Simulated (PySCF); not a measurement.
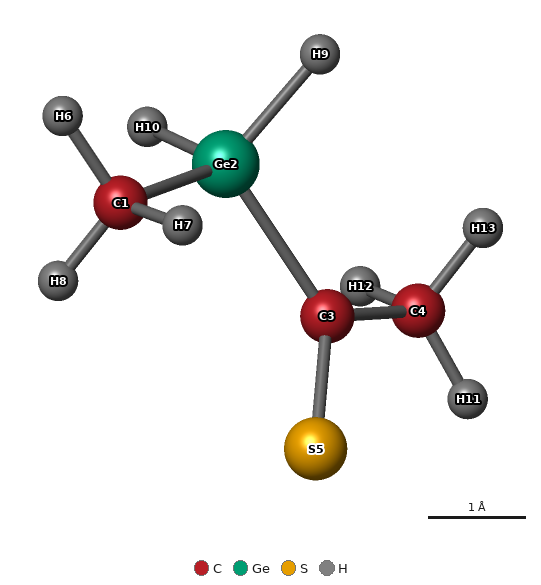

*The starting structure (ball-and-stick view, seen at a tilt; atoms are numbered from 1 in the order of the input). Sticks mark near contacts.*

Bond lengths as drawn: C–C 1.53 Å, C–Ge 1.95 to 1.96 Å, C–H 1.06 to 1.12 Å, C–S 1.63 Å and Ge–H 1.49 to 1.52 Å.

## Geometry relaxation, with input and output: C3H8GeS

The run: geometry relaxation of C3H8GeS, SMILES [CH3][GeH2][C](C)=S. Method and program: PBE0-D3(BJ)/def2-SVP geometry optimisation, gas phase (PySCF 2.14.0).

It belongs to a series of runs on one base structure; here: H on Ge replaced by C(S)CH3.

### Output
```
step   0  E = -2593.29088593  max force = 0.049349
step   1  E = -2593.29595872  max force = 0.009831
step   2  E = -2593.29656126  max force = 0.002131
step   3  E = -2593.29662903  max force = 0.000703
step   4  E = -2593.29664947  max force = 0.000751
step   5  E = -2593.29665573  max force = 0.000294
optimisation converged
```

### Trajectory as extended XYZ (Å, eV, eV/Å), 6 frames, from step=0 to step=5
```
13
Properties=species:S:1:pos:R:3:forces:R:3 step=0 energy=-70567.03936
C    -2.1312   -0.5600    0.7086   -0.7400   1.9234  -0.5269
Ge   -0.7846    0.3191   -0.4015   -0.1194  -0.2422   0.8194
C     1.0097   -0.1889    0.2087    1.1708  -0.0782   0.0482
C     2.2405    0.3709   -0.4977   -2.5376   0.5127   0.1394
S     1.1969   -1.2037    1.4667   -0.2234  -0.0601   0.0806
H    -3.1543   -0.2706    0.3610    0.5466  -0.1980   0.0977
H    -2.0364   -0.2239    1.7409    0.1447   0.0133   0.3132
H    -2.0248   -1.6100    0.6610    0.1959  -1.5850  -0.0371
H    -0.8646    1.8338   -0.3488   -0.0785   0.4926   0.1081
H    -0.8889   -0.0529   -1.8456   -0.1032  -0.3115  -0.8950
H     3.1347    0.0252   -0.0463    1.2326  -0.3554   0.5846
H     2.1721    0.0744   -1.5382    0.1771  -0.1328  -0.6955
H     2.1366    1.4698   -0.4791    0.3344   0.0212  -0.0367
13
Properties=species:S:1:pos:R:3:forces:R:3 step=1 energy=-70567.17740
C    -2.2438   -0.3394    0.5153    0.2014  -0.5055   0.0332
Ge   -0.7002    0.4199   -0.3790    0.0001   0.1340  -0.3246
C     1.0106   -0.2597    0.3719   -0.2597   0.0344  -0.1405
C     2.2581    0.1318   -0.3432    0.3638  -0.3558   0.1620
S     0.9778   -1.2205    1.6799    0.0267  -0.0160   0.0547
H    -3.1573   -0.0586   -0.0234   -0.0814   0.0612   0.0212
H    -2.2965   -0.0033    1.5594   -0.0368   0.0048  -0.0042
H    -2.1494   -1.4457    0.5080   -0.0556   0.3555   0.0459
H    -0.7070    1.9736   -0.2881    0.0632  -0.1656   0.0056
H    -0.7385    0.0472   -1.8989    0.0706   0.0717   0.2678
H     3.1639   -0.2926    0.1413   -0.3206   0.1269  -0.1848
H     2.2080   -0.1999   -1.3970    0.0148  -0.0063   0.0680
H     2.3453    1.2244   -0.3781    0.0136   0.2606  -0.0044
13
Properties=species:S:1:pos:R:3:forces:R:3 step=2 energy=-70567.19379
C    -2.2334   -0.3488    0.5206    0.0595  -0.1096  -0.0398
Ge   -0.7083    0.4219   -0.4024   -0.0585   0.0201  -0.0939
C     0.9912   -0.2571    0.3467   -0.0467   0.0020   0.0019
C     2.2582    0.1335   -0.3376    0.0642   0.0130   0.0231
S     0.9453   -1.2132    1.6591    0.0230  -0.0408   0.0578
H    -3.1627   -0.0656    0.0059   -0.0160   0.0234   0.0342
H    -2.2697   -0.0112    1.5649    0.0011   0.0209   0.0003
H    -2.1425   -1.4459    0.5184   -0.0044   0.0569   0.0085
H    -0.6964    1.9645   -0.3035    0.0191  -0.0004   0.0155
H    -0.7358    0.0572   -1.9072    0.0155   0.0065   0.0219
H     3.1417   -0.2932    0.1621   -0.0513   0.0174  -0.0236
H     2.2334   -0.1990   -1.3901    0.0046   0.0033  -0.0032
H     2.3500    1.2340   -0.3689   -0.0100  -0.0128  -0.0027
13
Properties=species:S:1:pos:R:3:forces:R:3 step=3 energy=-70567.19564
C    -2.2269   -0.3509    0.5175   -0.0168   0.0151  -0.0283
Ge   -0.7083    0.4176   -0.4149   -0.0361  -0.0079  -0.0045
C     0.9839   -0.2661    0.3463   -0.0108  -0.0071   0.0275
C     2.2503    0.1374   -0.3330   -0.0038   0.0221   0.0130
S     0.9400   -1.2236    1.6601    0.0176   0.0175  -0.0325
H    -3.1630   -0.0616    0.0181   -0.0037   0.0028   0.0230
H    -2.2498   -0.0092    1.5611    0.0119   0.0096   0.0019
H    -2.1408   -1.4456    0.5182    0.0037  -0.0277  -0.0013
H    -0.6838    1.9586   -0.3082    0.0056   0.0136   0.0081
H    -0.7282    0.0567   -1.9175    0.0062  -0.0061  -0.0189
H     3.1327   -0.2831    0.1678    0.0339  -0.0098   0.0154
H     2.2332   -0.1920   -1.3866   -0.0014   0.0003  -0.0052
H     2.3317    1.2390   -0.3608   -0.0064  -0.0224   0.0018
13
Properties=species:S:1:pos:R:3:forces:R:3 step=4 energy=-70567.19619
C    -2.2262   -0.3532    0.5157   -0.0270   0.0386  -0.0080
Ge   -0.7138    0.4146   -0.4264    0.0127  -0.0057   0.0094
C     0.9793   -0.2675    0.3395    0.0188  -0.0106   0.0262
C     2.2520    0.1402   -0.3265   -0.0371   0.0239  -0.0186
S     0.9349   -1.2271    1.6514   -0.0082   0.0015  -0.0121
H    -3.1694   -0.0609    0.0317    0.0030  -0.0019   0.0036
H    -2.2345   -0.0089    1.5590    0.0135  -0.0042   0.0022
H    -2.1420   -1.4480    0.5177    0.0022  -0.0310  -0.0034
H    -0.6842    1.9556   -0.3139   -0.0038   0.0058  -0.0007
H    -0.7315    0.0558   -1.9295    0.0005  -0.0061  -0.0121
H     3.1312   -0.2787    0.1813    0.0233  -0.0107   0.0185
H     2.2457   -0.1863   -1.3813    0.0001   0.0019  -0.0037
H     2.3295    1.2416   -0.3508    0.0020  -0.0016  -0.0013
13
Properties=species:S:1:pos:R:3:forces:R:3 step=5 energy=-70567.19636
C    -2.2266   -0.3538    0.5131   -0.0122   0.0151  -0.0004
Ge   -0.7132    0.4112   -0.4302    0.0086  -0.0044   0.0084
C     0.9786   -0.2703    0.3402    0.0093   0.0026   0.0028
C     2.2508    0.1438   -0.3227   -0.0098   0.0040  -0.0015
S     0.9332   -1.2334    1.6492   -0.0053  -0.0024  -0.0065
H    -3.1712   -0.0584    0.0343    0.0022  -0.0003  -0.0019
H    -2.2281   -0.0096    1.5566    0.0074  -0.0086   0.0016
H    -2.1450   -1.4494    0.5147   -0.0017  -0.0052  -0.0041
H    -0.6820    1.9525   -0.3163   -0.0048   0.0005  -0.0052
H    -0.7283    0.0523   -1.9340    0.0007  -0.0034   0.0014
H     3.1312   -0.2731    0.1863    0.0033   0.0000   0.0027
H     2.2476   -0.1801   -1.3784    0.0005   0.0001   0.0017
H     2.3241    1.2454   -0.3447    0.0018   0.0021   0.0011
```

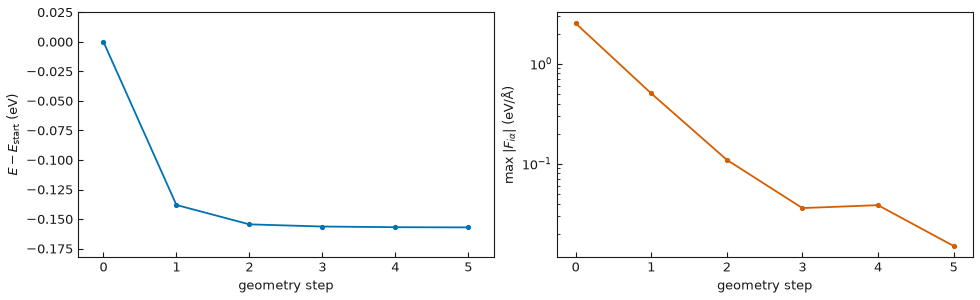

*Progress of the relaxation, step by step (steps are counted from 0).*

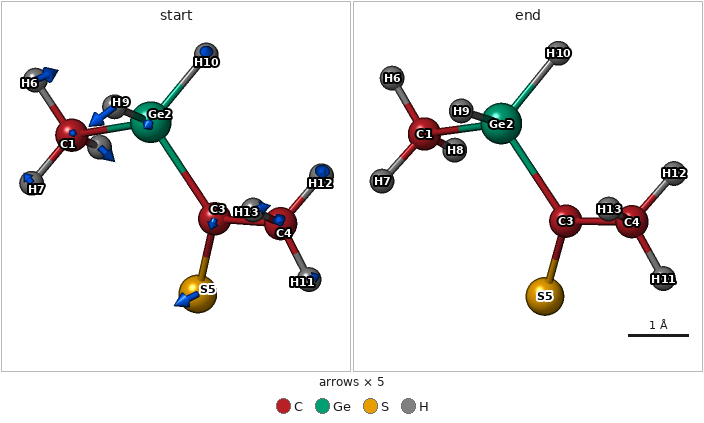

*Before (left) and after (right) the relaxation, at one scale (ball-and-stick view, seen at a tilt). The blue arrows give the displacements, magnified 5 times.*

The largest move after the best rigid fit is that of H9, 0.12 Å. Largest moves by element: H 0.12 Å, S 0.10 Å, C 0.05 Å, Ge 0.04 Å. Among the contacts that change: Ge2–H10 1.495 → 1.546 Å, C1–H8 1.057 → 1.099 Å, C3–C4 1.526 → 1.493 Å, Ge2–H9 1.518 → 1.546 Å. Among the angles that change: H11–C4–H13 113.4° → 109.5°, C3–C4–H13 106.3° → 110.0°, C4–C3–S5 119.6° → 123.1°. The energy falls by 0.157 eV in 5 geometry steps. The largest force component goes from 2.5 to 0.015 eV/Å. (Atoms are counted from 1 in the order of the input.)

The run was set up as follows.

### The input
```
{"job": {"xc": "PBE0", "basis": "def2-SVP", "d3": "d3bj", "grid": 1, "shake": 0.01, "kind": "geom"}, "charge": 0, "multiplicity": 1}
C     -2.131210    -0.559990     0.708620
Ge    -0.784570     0.319110    -0.401480
C      1.009750    -0.188870     0.208730
C      2.240550     0.370850    -0.497690
S      1.196890    -1.203690     1.466650
H     -3.154330    -0.270630     0.361040
H     -2.036360    -0.223880     1.740870
H     -2.024770    -1.610040     0.660990
H     -0.864630     1.833800    -0.348780
H     -0.888870    -0.052900    -1.845610
H      3.134670     0.025190    -0.046330
H      2.172050     0.074360    -1.538250
H      2.136640     1.469800    -0.479090
```

The first line tells a small driver script what to run in PySCF; the rest is the geometry in Å.

Run as:
```bash
OMP_NUM_THREADS=1 python <driver script> task.json out
```

### Summary

- outcome: converged
- total energy: −2593.296656 hartree
- dipole moment: 1.64 D
- point group: C1
- hardware: 1 CPU thread, shared host
- wall time: 27 s
- peak memory: 0.57 GiB

Hardware used: one thread of AMD EPYC 9R45. The machine was shared with other jobs.
